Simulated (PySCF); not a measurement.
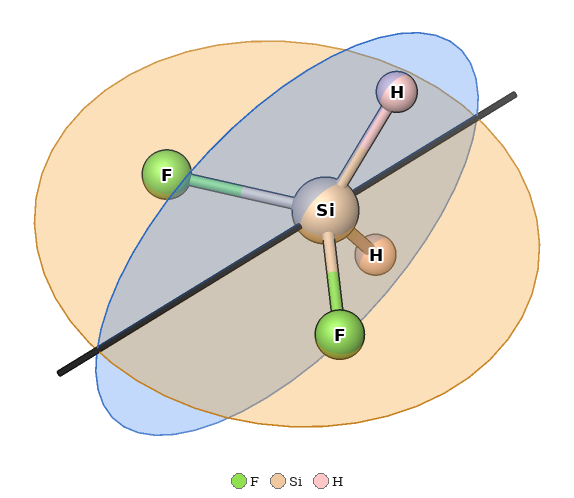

All proper rotation axes (lines) and mirror planes (discs) of the structure are drawn in. Distant atoms are faded towards the background colour. Computed geometry: PBE0-D3(BJ)/def2-SVP optimisation. No frequency run is at hand to confirm it as a minimum.

### Name the symmetry elements and the point group.

It has 1 C2 axis and 2 mirror planes. Point group C2v. The group has 4 operations. The geometry is achiral, and symmetry allows a dipole moment.

Timing: the PBE0-D3(BJ)/def2-SVP geometry optimisation behind this (5 atoms in its input) took 2.3 s on one thread (processor not recorded).
